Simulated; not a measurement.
# CH$_{4}$Si: geometry relaxation

- system: CH$_{4}$Si, SMILES C[SiH]
- method: r2SCAN/def2-SVP, RKS

The geometry comes from this level: PBE0-D4/def2-TZVP. Figures and captions count atoms from 1; the log counts them from 0 in places.

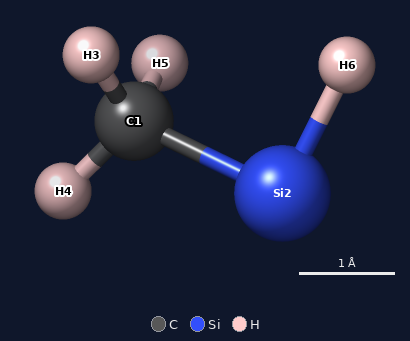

Fig. 1: The starting structure (ball-and-stick view, seen at a tilt; atoms are numbered from 1 in the order of the input). Bond lengths as drawn: C–H 1.09 to 1.10 Å, C–Si 1.89 Å and H–Si 1.53 Å.

### The input
```yaml
crystal:
  periodic: [false, false, false]
  atoms:
    - symbol: C
      position_ang: [-0.093500, -0.366000, -0.370300]
    - symbol: Si
      position_ang: [0.917300, 0.209800, 1.122300]
    - symbol: H
      position_ang: [-1.156900, -0.410100, -0.102200]
    - symbol: H
      position_ang: [0.215000, -1.335600, -0.763000]
    - symbol: H
      position_ang: [-0.024000, 0.382000, -1.170800]
    - symbol: H
      position_ang: [0.142200, 1.520000, 1.284000]
basis:
  gaussian:
    orbitals: def2-SVP
hamiltonian:
  xc: {name: r2SCAN}
relax: {}
```

Machine: 1 thread of Arm Neoverse V2, 112 GiB of memory available, shared host.

Launch command:
```bash
dft run molecule.yaml --threads 1 --pin off --max-ram 3480MiB --events-out events.jsonl --progress --plain --runs-dir runs
```

### The program's output
```
The last accepted step is kept in runs//last_step.txt (removed where the run ends without a failure and the disk answers)
Functional definition: r2SCAN
  name "r2SCAN"
  parameter k0 = 0.174
  parameter k1 = 0.065
  parameter a1 = 4.9479
  exchange = r2scan_x(k0 = k0, k1 = k1, a1 = a1)
  correlation = r2scan_c
586 factors; their error is unknown
mean field evaluation 1: about -8967.4372 eV, gradient 4.7e1 eV
mean field evaluation 2: about -8959.5449 eV, gradient 6.6e1 eV
mean field evaluation 4: about -8973.0754 eV, gradient 1.5e0 eV
mean field evaluation 8: about -8973.0466 eV, gradient 1.6e-2 eV
mean field -8973.04661463 eV, -329.7533809382 hartree, gradient 6.2e-6 eV, S^2 0.000000; 0 other end points of the search recorded, 0 dependent functions left out
the calculation of the forces begins
reference -8973.04662262 eV, -329.7533812318 hartree; 12, 12 occupied and 40, 40 virtual orbitals, 586 factors
relax step   1: F+E_penalty+E_count = -8973.04661463 eV  Δ(F+E_penalty+E_count) = +0.000e0 eV  max|allowed force component| = 2.983e-1 eV/Å  Δτ_max = 0.0000 Å  (25 SCF iters, accepted)
these checks for a lower state are left out or cut short: starts, cluster_reference, orbital_swaps, neighbouring_geometries, increment
586 factors; their error is unknown
mean field evaluation 16: about -8973.0922 eV, gradient 5.3e-1 eV
mean field -8973.05196168 eV, -329.7535774387 hartree, gradient 1.0e-5 eV, S^2 0.000000; 0 other end points of the search recorded, 0 dependent functions left out
the calculation of the forces begins
reference -8973.05196970 eV, -329.7535777333 hartree; 12, 12 occupied and 40, 40 virtual orbitals, 586 factors
relax step   2: F+E_penalty+E_count = -8973.05196168 eV  Δ(F+E_penalty+E_count) = -5.347e-3 eV  max|allowed force component| = 8.610e-2 eV/Å  Δτ_max = 0.0084 Å  (28 SCF iters, accepted)
these checks for a lower state are left out or cut short: starts, cluster_reference, orbital_swaps, neighbouring_geometries, increment
586 factors; their error is unknown
mean field -8973.05255151 eV, -329.7535991145 hartree, gradient 1.0e-5 eV, S^2 0.000000; 0 other end points of the search recorded, 0 dependent functions left out
the calculation of the forces begins
reference -8973.05255954 eV, -329.7535994095 hartree; 12, 12 occupied and 40, 40 virtual orbitals, 586 factors
relax step   3: F+E_penalty+E_count = -8973.05255151 eV  Δ(F+E_penalty+E_count) = -5.898e-4 eV  max|allowed force component| = 4.475e-3 eV/Å  Δτ_max = 0.0049 Å  (29 SCF iters, accepted)
586 factors; their error is unknown
mean field evaluation 32: about -8967.5290 eV, gradient 4.7e1 eV
```

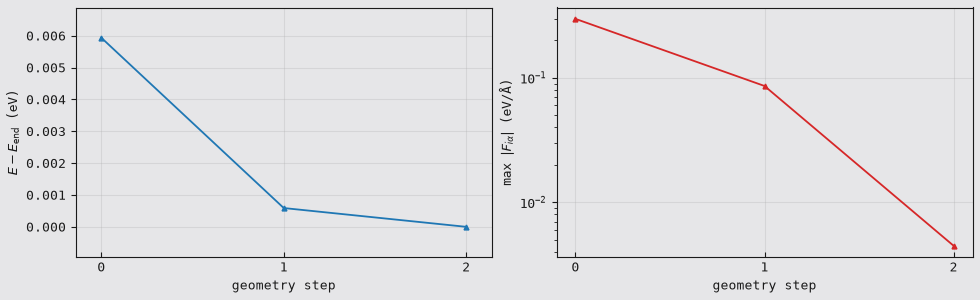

Fig. 2: Progress of the relaxation, step by step (the first geometry is step 0 here and step 1 in the log). The largest moves after the best rigid fit, 0.013 Å, are those of Si2 and H4. By element the largest moves are Si 0.013 Å, H 0.012 Å, C 0.004 Å. Among the contacts that change: C1–Si2 1.892 → 1.902 Å, C1–H4 1.091 → 1.100 Å, C1–H3 1.098 → 1.107 Å, Si2–H6 1.531 → 1.539 Å. Over 2 geometry steps the energy falls by 0.006 eV. The largest force component goes from 0.3 to 0.0045 eV/Å. (Atoms are counted from 1 in the order of the input.)

```
mean field -8973.05255151 eV, -329.7535991145 hartree, gradient 1.0e-5 eV, S^2 0.000000; 1 other end points of the search recorded, 0 dependent functions left out
the calculation of the forces begins
reference -8973.05255954 eV, -329.7535994095 hartree; 12, 12 occupied and 40, 40 virtual orbitals, 586 factors
Total energy: -8973.05255954 eV, -329.7535994095 hartree
Atom 0 at    -0.090644    -0.367771    -0.368421 Å, force    -0.003597     0.000714    -0.004024 eV/Å
Atom 1 at     0.924801     0.211874     1.132125 Å, force     0.002336     0.002219     0.004475 eV/Å
Atom 2 at    -1.164552    -0.411057    -0.103970 Å, force    -0.000368    -0.000283     0.000790 eV/Å
Atom 3 at     0.214967    -1.345233    -0.770475 Å, force     0.000735    -0.000770     0.000317 eV/Å
Atom 4 at    -0.026185     0.385311    -1.177226 Å, force     0.000461     0.000390    -0.000167 eV/Å
Atom 5 at     0.141713     1.526975     1.287966 Å, force     0.000433    -0.002270    -0.001391 eV/Å
Dipole moment:    -0.181140    -0.017632    -0.203952 e Å
```

### Trajectory as extended XYZ (Å, eV, eV/Å), 3 frames, from step=1 to step=3
```
6
Properties=species:S:1:pos:R:3:forces:R:3 step=1 energy=-8973.04661
C    -0.0935   -0.3660   -0.3703    0.1326   0.0424   0.1703
Si    0.9173    0.2098    1.1223    0.1597  -0.0396   0.1384
H    -1.1569   -0.4101   -0.1022   -0.2983  -0.0062   0.0460
H     0.2150   -1.3356   -0.7630    0.0739  -0.2876  -0.1351
H    -0.0240    0.3820   -1.1708   -0.0073   0.1964  -0.2260
H     0.1422    1.5200    1.2840   -0.0605   0.0947   0.0064
6
Properties=species:S:1:pos:R:3:forces:R:3 step=2 energy=-8973.05196
C    -0.0916   -0.3671   -0.3690    0.0342   0.0015   0.0368
Si    0.9221    0.2106    1.1282    0.0565   0.0003   0.0599
H    -1.1623   -0.4104   -0.1028   -0.0861  -0.0031   0.0096
H     0.2155   -1.3425   -0.7678    0.0151  -0.0763  -0.0404
H    -0.0252    0.3849   -1.1750   -0.0044   0.0541  -0.0669
H     0.1415    1.5246    1.2863   -0.0153   0.0235   0.0011
6
Properties=species:S:1:pos:R:3:forces:R:3 step=3 energy=-8973.05255
C    -0.0906   -0.3678   -0.3684   -0.0036   0.0007  -0.0040
Si    0.9248    0.2119    1.1321    0.0023   0.0022   0.0045
H    -1.1646   -0.4111   -0.1040   -0.0004  -0.0003   0.0008
H     0.2150   -1.3452   -0.7705    0.0007  -0.0008   0.0003
H    -0.0262    0.3853   -1.1772    0.0005   0.0004  -0.0002
H     0.1417    1.5270    1.2880    0.0004  -0.0023  -0.0014
```

### Summary

```json
{"quantity": "outcome", "value": "converged"}
{"quantity": "total energy", "value": "−329.753599 hartree"}
{"quantity": "basis functions", "value": "52"}
{"quantity": "largest force", "value": "0.006 eV/Å"}
{"quantity": "SCF solution under orbital rotations", "value": "stable"}
{"quantity": "dipole moment", "value": "1.31 D"}
{"quantity": "wall time", "value": "6.9 s"}
{"quantity": "peak memory", "value": "0.11 GiB"}
```
